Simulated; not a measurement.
## Changed inputs in constrained RPA: RhS2 (1T sheet)

Wanted: the sensitivity and cost of U and J for RhS2 (1T sheet).

Program: an electronic-structure code. Level of theory: constrained RPA on LDA, plane waves, PAW. Results are calculated unless marked as measured.

## Step 1: Set-up

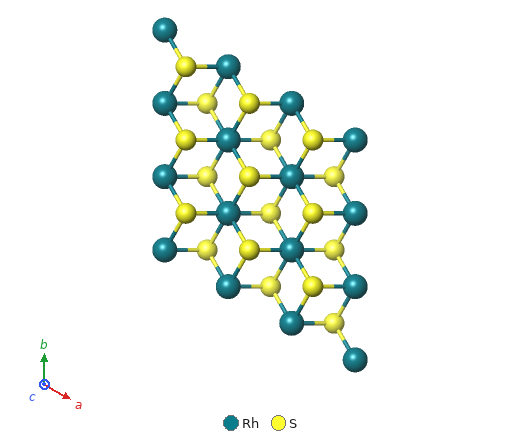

The cell as given, from above (rhodium blue, sulfur yellow). 3×3×1 cells are drawn. Some periodic images of atoms are drawn too.

The cell holds 3 atoms: 1 Rh and 2 S. Cell: a = 3.456 Å, b = 3.456 Å, c = 29.617 Å, α = 90.0°, β = 90.0°, γ = 120.0°. Vacuum lies along c.

The structure was relaxed with LDA. The structure was generated from a model, not taken from a measurement. The runs that relaxed it are not among those shown. The program's search for lower electronic states was switched off, so nothing shows that the state found is the lowest. The default PAW set here is soft_2. Its files were made with PBE. The Coulomb interaction is cut off across the vacuum.

## Step 2: Base: Rh t2g + anion p, bands v9 to v1, 6×6×1 mesh, medium accuracy

Constrained RPA screens the interaction with every transition except those inside the target bands, which a later many-body model would treat itself.

input.yaml reads:

```yaml
crystal:
  lattice:
    - [0.0, 2.44376723, 2.44376723]
    - [2.44376723, -2.44376723, 0.0]
    - [17.09949059, 17.09949059, -17.09949059]
  atoms:
    - { symbol: Rh, position: [0.0, 0.0, 0.3192165679] }
    - { symbol: S, position: [0.3333333333, 0.6666666667, 0.3597275861] }
    - { symbol: S, position: [0.6666666667, 0.3333333333, 0.2787055497] }
  periodic: [true, true, false]
kpoints:
  mp_grid: { grid: [12, 12, 1] }
hamiltonian:
  xc: lda
scf:
  occupations: { method: gaussian, width: 0.08 }
  n_extra_bands: 19
  max_iter: 150
  lower_state_search: "off"
output:
  crpa:
    kmesh: [6, 6, 1]
    target_bands: [v9, v1]
    projections:
      - { species: Rh, l: d, shell: 4, orbitals: [dxz, dyz, dxy] }
      - { species: S, l: p, shell: 3 }
  local_orbitals:
    kmesh: [12, 12, 1]
    orbitals:
      - { species: Rh, l: d, shell: 4, orbitals: [dxz, dyz, dxy] }
      - { species: S, l: p, shell: 3 }
    window: { bands: [v9, v1] }
    seedname: lo
```

Started as:

```
dft run input.yaml --threads 8 --pin off --max-ram 14745MiB --backend cpu --events-out ev --progress --plain --runs-dir out
```

Numbers of over 12 decimals in the logs are rounded to 6 here.

The log of the run:

```text
scf.n_extra_bands = 19 over 15 filled bands (N_el = 29.0): the run solves 34 bands
Engine: dft, aarch64-unknown-linux-gnu
Pseudopotentials: kind: paw
Pseudopotential: Rh, paw, valence charge 17, recommended cutoff 420 eV (normal), Rh.paw
Pseudopotential: S, paw, valence charge 6, recommended cutoff 420 eV (normal), S.paw
Functional definition: SPW92
  exchange = slater_x
  correlation = pw_c
Crystal: 3 atoms, lattice volume = 306.354 Å³
Basis set: ecut = 420 eV, 5937 PW (Γ)
Bands: 34, of which v1, the nominal top of the filled ones, is band 15 counted from 1 (14 counted from 0)
Symmetry: 12 space group operations
Space group: P-3m1 (ITA 164), of the structure as read, at distance tolerance 6.7e-5 Å
k-points: 19 of 144
Non-local potential: Rh, projectors of the file, l = 0: 3, l = 1: 2, l = 2: 2, l = 3: 1
Non-local potential: S, projectors of the file, l = 0: 2, l = 1: 2, l = 2: 2
PAW form: soft (Blöchl's): semilocal exchange-correlation on the pseudo side does not see the compensation charge
PAW frozen core: Rh, regenerated for the run's functional, and the local potential with it (the file was generated under x = pbe(κ = 0.804, μ = 0.219515), c = pbe(β = 0.066725))
PAW frozen core: S, regenerated for the run's functional, and the local potential with it (the file was generated under x = pbe(κ = 0.804, μ = 0.219515), c = pbe(β = 0.066725))
PAW one-centre angular grid: Rh, 590 points (default); XC on 64 Gauss nodes
PAW one-centre angular grid: S, 110 points (default); XC on 64 Gauss nodes
Initial density: superposition of atomic densities (neutral atoms: chi_scale 0, normalization atom), corrected by the library's trained network
Initial wavefunctions: pseudopotential atomic-orbital guess
Functional: x = slater, c = lda
SCF iter   1: F=—  HF=-8018.451204 eV  |F-HF|=—  |Δ(HF+E_count)|=         —  Δρ=3.88e-3  dr2=3.08e-2  ethr=1.77e-3  ⟨swp⟩=11.3  Hψ=5132  notcnv=0  defer=170
preconditioner: auto → LDOS  [metal: Δε(μ)=0.012 eV  Ē_g=13.690 eV  σ=0.080 eV  W_gap=0.08  n_scr=16 (ndim 8)  ℏωp=9.7 eV  f_vac=0.790  D(μ)=5.40/eV (n_scr^D=16)  β→1.0]
SCF iter   2: F=—  HF=-8018.445405 eV  |F-HF|=—  |Δ(HF+E_count)|=   5.80e-3  Δρ=1.56e-3  dr2=4.64e-3  ethr=1.06e-4  ⟨swp⟩=3.6  Hψ=1373  notcnv=0  defer=251
SCF iter   3: F=—  HF=-8018.445259 eV  |F-HF|=—  |Δ(HF+E_count)|=   1.46e-4  Δρ=4.54e-4  dr2=5.27e-4  ethr=1.60e-5  ⟨swp⟩=3.7  Hψ=958  notcnv=0  defer=251
SCF iter   4: F=—  HF=-8018.445190 eV  |F-HF|=—  |Δ(HF+E_count)|=   6.88e-5  Δρ=1.75e-4  dr2=1.65e-4  ethr=1.82e-6  ⟨swp⟩=3.6  Hψ=927  notcnv=0  defer=251
SCF iter   5: F=—  HF=-8018.445145 eV  |F-HF|=—  |Δ(HF+E_count)|=   4.57e-5  Δρ=5.50e-5  dr2=1.14e-5  ethr=5.70e-7  ⟨swp⟩=2.2  Hψ=571  notcnv=0  defer=251
[...]
cRPA screening: q 28/36 (q-point 15)
cRPA screening: q 30/36 (q-point 16)
cRPA screening: q 34/36 (q-point 17)
cRPA screening: q 36/36 (q-point 22)
SCF converged after 7 iterations
Free energy (F): -8018.445151 eV
Harris-Foulkes:  -8018.445151 eV  (|F-HF|=4.55e-7)
Internal energy: -8018.427760 eV  (E = F + TS)
E sigma→0 (E₀):  -8018.436456 eV
Entropy (-TS):   -0.017391 eV (-5.797 meV/atom)
Fermi energy:    -6.151636 eV
--- Per-component energies (eV) ---
  E_band       = -714.821842
  E_kinetic    = 789.114538
  E_local      = -49216.897723  (includes V_loc(G=0)·N_el)
  E_nonlocal   = 418.926430
  E_hartree    = 24016.107987
  E_xc         = -412.814500
  E_vxc        = -453.242971  (∫ρ·V_xc dr)
  E_paw        = -4601.336126  (= ΣΔE_a)
  E_vpaw       = -284.919163  (= ΣTr[D̂ρ^β])
  E_aug_tail   = 0.000733  (compensation charges beyond the density's cutoff)
  E_ewald      = 20987.542024
  E_core_change = 0.928877  (= ΣΔE_core)
  E_smearing   = -0.017391  (= −TS)
  E_closure    = -0.000000  (closes the sum)
  Σ components = -8018.445151   (vs F -8018.445151, Δ=0.00e0)
--- Band table (eV; the first three rows and the last of 19) ---
  k-point 0: bands = [... 11 lower, -7.0713, -6.4071, -6.3370, -6.3370, -2.7432, -2.7432, -0.6641, -0.5519, ... 15 higher]
  k-point 1: bands = [... 11 lower, -6.9044, -6.8778, -6.2570, -6.0451, -3.1963, -2.8709, -0.5077, -0.3847, ... 15 higher]
  k-point 2: bands = [... 11 lower, -7.3247, -6.5620, -6.1633, -5.9594, -3.9851, -3.1103, -0.1244, -0.0144, ... 15 higher]
  k-point 18: bands = [... 11 lower, -8.5692, -8.1018, -6.5163, -6.5163, -3.9289, -3.9289, 1.8230, 2.7755, ... 15 higher]
  the weakly bound empty levels are not read free of the cell's end (no_gap_told)
--- cRPA (band scheme, projected local orbitals): target bands 7..15 (1-based), 9 Wannier function(s), 6×6×1 mesh, 30 bands' worth read of 35 solved, ecut_chi 136.0 eV, v(q+G=0) probe_charge, pair densities all_electron ---
  χ-basis size per q: N_G = 1095..1143
  window electrons = 17.0000, filled by tetrahedron_uncorrected; constrained ε̄⁻¹(q = 0, 0) head = 0.578646; min gauge Gram eig = 0.2854
  Kanamori averages over each shell's own Wannier functions (sites counted from 0, functions from 1):
  Each shell's averages of U are screened by what lies outside the whole window alone: parameters of one model of all the shells.
    Site 0, 4D, 3 of 5 d orbitals (Wannier functions 1, 2, 3; wannier90's mr 2, 3, 5):
      screened: U = 3.8151 eV, U' = 2.8853 eV, J = 0.4526 eV
      screened, to within: U = 1.6e-2 eV, U' = 1.6e-2 eV, J = 7.6e-4 eV
      bare: V = 15.9470 eV, V' = 14.6524 eV, J = 0.6330 eV
    Site 1, 3P, 3 of 3 p orbitals (Wannier functions 4, 5, 6; wannier90's mr 1, 2, 3):
      screened: U = 3.3324 eV, U' = 2.4679 eV, J = 0.3158 eV
      screened, to within: U = 6.6e-3 eV, U' = 6.6e-3 eV, J = 7.2e-4 eV
      bare: V = 11.2855 eV, V' = 9.5478 eV, J = 0.5443 eV
    Site 2, 3P, 3 of 3 p orbitals (Wannier functions 7, 8, 9; wannier90's mr 1, 2, 3):
      screened: U = 3.3324 eV, U' = 2.4679 eV, J = 0.3158 eV
      screened, to within: U = 6.6e-3 eV, U' = 6.6e-3 eV, J = 7.2e-4 eV
      bare: V = 11.2855 eV, V' = 9.5478 eV, J = 0.5443 eV
  Hermiticity witness max|P − P†| over intra, direct and exchange elements: 1.42e-14 eV (screened), 9.63e-17 eV (bare)
  Reality witness max|Im| over intra, direct and exchange elements: 3.01e-12 eV (screened), 9.39e-12 eV (bare)
```

The job ended after 2 min (8 threads of Arm Neoverse V2, shared host; peak memory 2.7 GiB; 15 min of CPU time).

Numbers from this step:

```yaml
u: 3.815 eV
u_prime_inter_orbital: 2.885 eV
j: 0.4526 eV
bare_v: 15.95 eV
bare_j: 0.6330 eV
stated_bound_on_u: 0.01542 eV
u_over_bare_v: 0.2392
electrons_in_the_window: 17.00
head_of_the_constrained_inverse_dielectric_matrix: 0.5786
least_eigenvalue_of_the_projection_s_overlap: 0.2854
target_functions: 9
bands_in_the_sums: 30
r_m_s_miss_of_the_model_bands: 0.001374 eV
width_of_the_target_bands: 6.397 eV
weight_of_the_projected_orbitals_in_the_window: 0.9529
```

On the Rh t2g shell, screening brings the on-site interaction from 15.9 eV down to U = 3.82 eV.

## Step 3: Changed: 9×9×1 mesh

input.yaml, as its differences from that of step 2:

```diff
@@ -21,3 +21,3 @@
   crpa:
-    kmesh: [6, 6, 1]
+    kmesh: [9, 9, 1]
     target_bands: [v9, v1]
@@ -26,8 +26 @@
       - { species: S, l: p, shell: 3 }
-  local_orbitals:
-    kmesh: [12, 12, 1]
-    orbitals:
-      - { species: Rh, l: d, shell: 4, orbitals: [dxz, dyz, dxy] }
-      - { species: S, l: p, shell: 3 }
-    window: { bands: [v9, v1] }
-    seedname: lo
```

The log of the run:

```text
[...]
Crystal: 3 atoms, lattice volume = 306.354 Å³
Basis set: ecut = 420 eV, 5937 PW (Γ)
Bands: 34, of which v1, the nominal top of the filled ones, is band 15 counted from 1 (14 counted from 0)
Symmetry: 12 space group operations
[...]
k-points: 19 of 144
[...]
SCF iter   1: F=—  HF=-8018.451204 eV  |F-HF|=—  |Δ(HF+E_count)|=         —  Δρ=3.88e-3  dr2=3.08e-2  ethr=1.77e-3  ⟨swp⟩=11.3  Hψ=5132  notcnv=0  defer=170
[...]
SCF iter   7: F=-8018.445151 eV  HF=-8018.445151 eV  |F-HF|=4.55e-7  |Δ(HF+E_count)|=   2.89e-6  Δρ=4.19e-6  dr2=8.96e-8  ethr=3.45e-10  ⟨swp⟩=20.3  Hψ=6373  notcnv=0
SCF 1 converged in 7 iterations: F = -8018.445151 eV  dr2 = 8.96e-8
[...]
NSCF: frozen V_eff on 12 k-points
[...]
cRPA screening: q 1/81
cRPA screening: q 2/81
cRPA screening: q 6/81 (q-point 3)
cRPA screening: q 10/81 (q-point 4)
cRPA screening: q 14/81 (q-point 5)
[...]
k-point 18: bands = [... 11 lower, -8.5692, -8.1018, -6.5163, -6.5163, -3.9289, -3.9289, 1.8230, 2.7755, ... 15 higher]
  the weakly bound empty levels are not read free of the cell's end (no_gap_told)
[...]
χ-basis size per q: N_G = 1094..1143
[...]
Site 0, 4D, 3 of 5 d orbitals (Wannier functions 1, 2, 3; wannier90's mr 2, 3, 5):
      screened: U = 3.7789 eV, U' = 2.8483 eV, J = 0.4530 eV
      screened, to within: U = 1.5e-2 eV, U' = 1.5e-2 eV, J = 7.2e-4 eV
      bare: V = 15.9413 eV, V' = 14.6467 eV, J = 0.6330 eV
    Site 1, 3P, 3 of 3 p orbitals (Wannier functions 4, 5, 6; wannier90's mr 1, 2, 3):
      screened: U = 3.2736 eV, U' = 2.4080 eV, J = 0.3154 eV
      screened, to within: U = 5.7e-3 eV, U' = 5.7e-3 eV, J = 6.6e-4 eV
      bare: V = 11.2768 eV, V' = 9.5369 eV, J = 0.5443 eV
    Site 2, 3P, 3 of 3 p orbitals (Wannier functions 7, 8, 9; wannier90's mr 1, 2, 3):
      screened: U = 3.2736 eV, U' = 2.4080 eV, J = 0.3154 eV
      screened, to within: U = 5.7e-3 eV, U' = 5.7e-3 eV, J = 6.6e-4 eV
      bare: V = 11.2768 eV, V' = 9.5369 eV, J = 0.5443 eV
[...]
[key lines of the parts left out:]
SCF converged after 7 iterations
Free energy (F): -8018.445151 eV
Fermi energy:    -6.151636 eV
```

The job ended after 8 min (8 threads; peak memory 2.9 GiB).

This step gave:

| Item | Value |
| --- | --- |
| U | 3.779 eV |
| U prime (inter-orbital) | 2.848 eV |
| J | 0.4530 eV |
| bare V | 15.94 eV |
| bare J | 0.6330 eV |
| stated bound on U | 0.01442 eV |
| U over bare V | 0.2371 |
| electrons in the window | 17.00 |
| head of the constrained inverse dielectric matrix | 0.5750 |
| least eigenvalue of the projection's overlap | 0.2854 |
| target functions | 9 |
| bands in the sums | 30 |
| width of the target bands | 6.397 eV |
| weight of the projected orbitals in the window | 0.9529 |

On the Rh t2g shell, screening brings the on-site interaction from 15.9 eV down to U = 3.78 eV.

## Step 4: Changed: 3×3×1 mesh

input.yaml, as its differences from that of step 3:

```diff
@@ -21,3 +21,3 @@
   crpa:
-    kmesh: [9, 9, 1]
+    kmesh: [3, 3, 1]
     target_bands: [v9, v1]
```

The log of the run:

```text
[...]
Crystal: 3 atoms, lattice volume = 306.354 Å³
Basis set: ecut = 420 eV, 5937 PW (Γ)
Bands: 34, of which v1, the nominal top of the filled ones, is band 15 counted from 1 (14 counted from 0)
Symmetry: 12 space group operations
[...]
k-points: 19 of 144
[...]
screened: U = 3.4649 eV, U' = 2.6086 eV, J = 0.3116 eV
      screened, to within: U = 8.0e-3 eV, U' = 8.0e-3 eV, J = 8.5e-4 eV
      bare: V = 11.3625 eV, V' = 9.6465 eV, J = 0.5341 eV
    Site 2, 3P, 3 of 3 p orbitals (Wannier functions 7, 8, 9; wannier90's mr 1, 2, 3):
      screened: U = 3.4649 eV, U' = 2.6086 eV, J = 0.3116 eV
      screened, to within: U = 8.0e-3 eV, U' = 8.0e-3 eV, J = 8.5e-4 eV
      bare: V = 11.3625 eV, V' = 9.6465 eV, J = 0.5341 eV
[...]
[key lines of the parts left out:]
SCF converged after 7 iterations
Free energy (F): -8018.445151 eV
Fermi energy:    -6.151636 eV
```

Wall time 18 s (8 threads); peak memory 2.5 GiB; 2.1 min of CPU time.

This step gave:

| Property | Result |
| --- | --- |
| U | 3.944 eV |
| U prime (inter-orbital) | 3.013 eV |
| J | 0.4530 eV |
| bare V | 16.01 eV |
| bare J | 0.6331 eV |
| stated bound on U | 0.01639 eV |
| U over bare V | 0.2464 |
| electrons in the window | 17.00 |
| head of the constrained inverse dielectric matrix | 0.5837 |
| least eigenvalue of the projection's overlap | 0.2854 |
| target functions | 9 |
| bands in the sums | 30 |
| width of the target bands | 6.397 eV |
| weight of the projected orbitals in the window | 0.9529 |

On the Rh t2g shell, screening brings the on-site interaction from 16.0 eV down to U = 3.94 eV.

## Step 5: Changed: smooth pair densities

input.yaml, as its differences from that of step 4:

```diff
@@ -21,3 +21,3 @@
   crpa:
-    kmesh: [3, 3, 1]
+    kmesh: [6, 6, 1]
     target_bands: [v9, v1]
@@ -26 +26,2 @@
       - { species: S, l: p, shell: 3 }
+    pair_densities: pseudo
```

The log of the run:

```text
[...]
Crystal: 3 atoms, lattice volume = 306.354 Å³
Basis set: ecut = 420 eV, 5937 PW (Γ)
Bands: 34, of which v1, the nominal top of the filled ones, is band 15 counted from 1 (14 counted from 0)
Symmetry: 12 space group operations
[...]
k-points: 19 of 144
[...]
screened, sum over states alone: U = 3.7460 eV, U' = 2.6300 eV, J = 0.4106 eV
      bare: V = 11.2855 eV, V' = 9.5478 eV, J = 0.5443 eV
    Site 2, 3P, 3 of 3 p orbitals (Wannier functions 7, 8, 9; wannier90's mr 1, 2, 3):
      screened: U = 3.3393 eV, U' = 2.4695 eV, J = 0.3184 eV
      screened, to within: U = 3.9e-3 eV, U' = 3.9e-3 eV, J = 4.4e-4 eV
      screened, sum over states alone: U = 3.7460 eV, U' = 2.6300 eV, J = 0.4106 eV
      bare: V = 11.2855 eV, V' = 9.5478 eV, J = 0.5443 eV
[...]
[key lines of the parts left out:]
SCF converged after 7 iterations
Free energy (F): -8018.445151 eV
Fermi energy:    -6.151636 eV
```

It took 1.9 min on 8 threads; peak memory 2.6 GiB; 14 min of CPU time.

This step gave:

```
U                                                 : 3.836 eV
U prime (inter-orbital)                           : 2.881 eV
J                                                 : 0.4650 eV
bare V                                            : 15.95 eV
bare J                                            : 0.6330 eV
stated bound on U                                 : 0.01569 eV
U over bare V                                     : 0.2406
electrons in the window                           : 17.00
head of the constrained inverse dielectric matrix : 0.5789
least eigenvalue of the projection's overlap      : 0.2854
target functions                                  : 9
bands in the sums                                 : 30
width of the target bands                         : 6.397 eV
weight of the projected orbitals in the window    : 0.9529
```

On the Rh t2g shell, screening brings the on-site interaction from 15.9 eV down to U = 3.84 eV.

## Step 6: Changed: accuracy high

input.yaml, as its differences from that of step 5:

```diff
@@ -26,2 +26,2 @@
       - { species: S, l: p, shell: 3 }
-    pair_densities: pseudo
+    accuracy: high
```

The log of the run:

```text
[...]
Crystal: 3 atoms, lattice volume = 306.354 Å³
Basis set: ecut = 420 eV, 5937 PW (Γ)
Bands: 34, of which v1, the nominal top of the filled ones, is band 15 counted from 1 (14 counted from 0)
Symmetry: 12 space group operations
[...]
k-points: 19 of 144
[...]
screened: U = 3.3330 eV, U' = 2.4683 eV, J = 0.3159 eV
      screened, to within: U = 4.7e-4 eV, U' = 4.7e-4 eV, J = 5.3e-5 eV
      bare: V = 11.2855 eV, V' = 9.5478 eV, J = 0.5443 eV
    Site 2, 3P, 3 of 3 p orbitals (Wannier functions 7, 8, 9; wannier90's mr 1, 2, 3):
      screened: U = 3.3330 eV, U' = 2.4683 eV, J = 0.3159 eV
      screened, to within: U = 4.7e-4 eV, U' = 4.7e-4 eV, J = 5.3e-5 eV
      bare: V = 11.2855 eV, V' = 9.5478 eV, J = 0.5443 eV
[...]
[key lines of the parts left out:]
SCF converged after 7 iterations
Free energy (F): -8018.445151 eV
Fermi energy:    -6.151636 eV
```

It took 3.4 min on 8 threads; peak memory 2.8 GiB.

Numbers from this step:

| Item | Value |
| --- | --- |
| U | 3.816 eV |
| U prime (inter-orbital) | 2.886 eV |
| J | 0.4527 eV |
| bare V | 15.95 eV |
| bare J | 0.6330 eV |
| stated bound on U | 8.46e-4 eV |
| U over bare V | 0.2393 |
| electrons in the window | 17.00 |
| head of the constrained inverse dielectric matrix | 0.5787 |
| least eigenvalue of the projection's overlap | 0.2854 |
| target functions | 9 |
| bands in the sums | 30 |
| width of the target bands | 6.397 eV |
| weight of the projected orbitals in the window | 0.9529 |

On the Rh t2g shell, screening brings the on-site interaction from 15.9 eV down to U = 3.82 eV.

## Step 7: Changed: more bands than orbitals

input.yaml, as its differences from that of step 6:

```diff
@@ -22,3 +22,3 @@
     kmesh: [6, 6, 1]
-    target_bands: [v9, v1]
+    target_bands: [v9, c1]
     projections:
@@ -26,2 +26 @@
       - { species: S, l: p, shell: 3 }
-    accuracy: high
```

The log of the run:

```text
Error: invalid value for `output.crpa.projections`: 9 orbital(s) selected but the target window spans 10 band(s); name one orbital per band of it
```

It took 0.1 s on 8 threads; peak memory 0.081 GiB.

The input was rejected at the start.

The program's message: “Error: invalid value for `output.crpa.projections`: 9 orbital(s) selected but the target window spans 10 band(s); name one orbital per band of it”

The fault put into this input: more bands than orbitals.

(Continued in part 2 of 2.)

[Paths, hosts, dates, memory and timing lines, banners, echoed tables and standing remarks are left out of the program output.]

[Logs are printed without paths, hosts, clocks, repeated set-up lines and the standing remarks that a program may print on its own settings, such as how far it seeks lower states.]

[Runs of the session that timed out or met a known fault of the program may be left out.]

[Hosts, paths, dates, database ids (printed as entryN), source tags and the programs' standing remarks are cut or masked in the printed files.]
